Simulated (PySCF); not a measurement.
C₆H₉NOSi (SMILES C=C(C#N)C[SiH2]C(C)=O)

```xyz
18

C     2.1288    1.1766    0.4897
C     1.8637    0.0169   -0.1104
C     2.3447   -1.1967    0.4379
N     2.7190   -2.1936    0.8638
C     1.0326   -0.1271   -1.3464
Si   -0.7198   -0.7623   -0.9268
C    -1.5230    0.5897    0.1967
C    -2.6668    0.1723    1.0783
O    -1.1096    1.7270    0.1696
H     2.7144    1.2289    1.3920
H     1.7528    2.1042    0.0934
H     0.9566    0.8437   -1.8372
H     1.5157   -0.8202   -2.0370
H    -0.6912   -2.0299   -0.1968
H    -1.5082   -0.8768   -2.1558
H    -3.4211   -0.3289    0.4760
H    -2.2962   -0.5448    1.8085
H    -3.1011    1.0270    1.5927
```

Geometry: GFN2-xTB.

The calculation used PBE0/pcSseg-1, SCF density, gas phase, non-relativistic in PySCF.

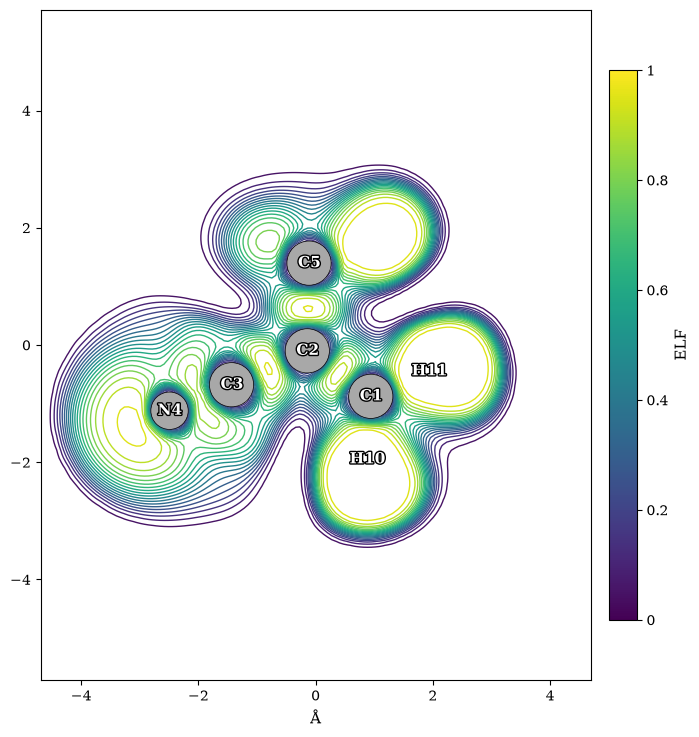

Figure 1. Electron localisation function on the plane of atoms C2, C1 and H10. Grey discs cover the atomic cores.

Describe what can be read from this map.

Atoms in the plane: C, N and H. C–N (1.15 Å): the ELF peaks at about 0.85 between the atoms (a multiple bond). C–C (1.33 Å): the ELF peaks at about 0.90 between the atoms; a multiple bond. C–H (1.08 Å): the ELF climbs to about 1 towards the hydrogen, as it does in any bond to H (a covalent bond by its length). C–C (1.42 Å): the ELF peaks at about 0.95 between the atoms (a covalent bond). C–C (1.50 Å): the ELF peaks at about 0.95 between the atoms, as expected for a shared electron pair. The ELF also peaks beside N4, away from the bonds: lone-pair regions.

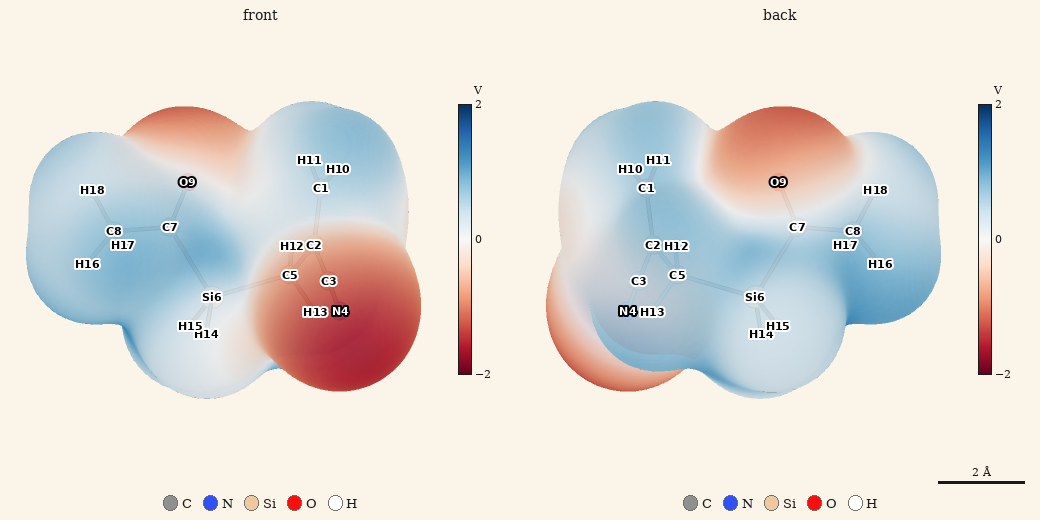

Figure 2. The molecular electrostatic potential painted on the density surface at 0.001 e/bohr³, seen from the front and from behind; the colour scale runs from red (negative) to blue (positive).

Which sites attract a positive test charge, and which a negative one?

A positive charge is drawn to the negative regions and a negative charge to the positive ones. The most negative region (about −1.6 V, or −37 kcal/mol for a unit charge) lies over N4, the most positive (about +1.2 V, or +28 kcal/mol for a unit charge) over Si6 and H16. N4 is a likely acceptor of a hydrogen bond.

What dipole moment does the calculation give?

Its dipole moment is 3.05 D.

The PBE0/pcSseg-1 NMR shielding run behind this (18 atoms in its input) took 45 s (wall time) on one thread of Arm Neoverse V2, with a peak memory of 0.92 GiB. The host was shared with other jobs.
